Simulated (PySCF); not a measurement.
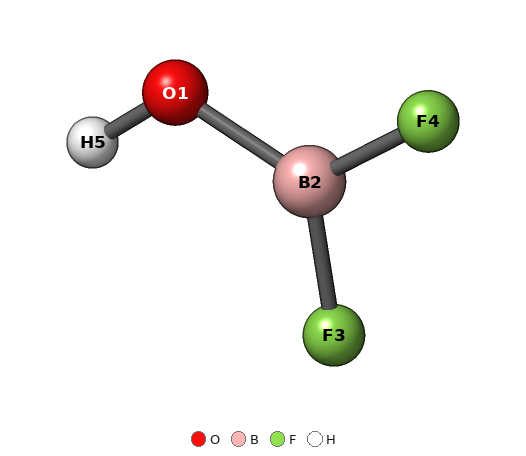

The geometry was computed by an optimisation with GFN2-xTB. No frequency run is at hand to confirm it as a minimum. Level of theory: delta-SCF UKS SCAN, pcX-2 on the ionised atom, pcseg-1 elsewhere, spin-free X2C (PySCF 2.14.0).

Give the core-electron binding energies (to vacuum) of O1 1s, B2 1s, F3 1s.

```tsv
atom	level	binding energy (eV)
O1	1s	540.6
B2	1s	200.8
F3	1s	693.9
```

The geometry is semi-empirical. Around B such bond lengths and angles can be off by a tenth of an ångström or more and by several degrees, and values that hang on the shape move with them.

Timing: the PySCF run behind this (5 atoms in its input) needed 4.1 s on one thread (processor not recorded).
